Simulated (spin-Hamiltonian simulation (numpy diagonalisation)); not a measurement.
# Zero-field µSR signal of a muon near ³¹P

Without an applied field, a muon's spin precesses in the fields of nearby nuclear moments. The curve is computed for a muon at rest with two ³¹P nuclei 1.41 Å away that it sees at an angle of 147°, averaged over a powder.

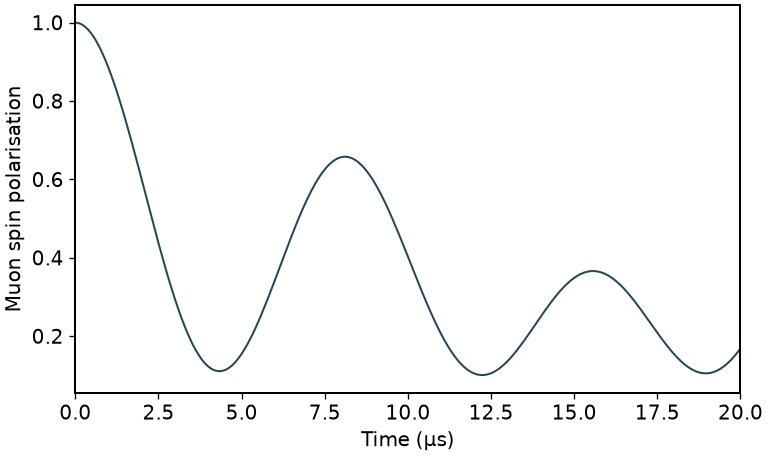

The polarisation first falls to 0.11 at 4.3 µs. The beat pattern contains several frequencies, the strongest near 0.13 and 0.10 MHz. They scale with the dipolar frequency (μ₀/4π) h γ_μ γ_n / r³, 0.055 MHz for the ³¹P nuclei, and so with 1/r³: the signal measures the distance to them.
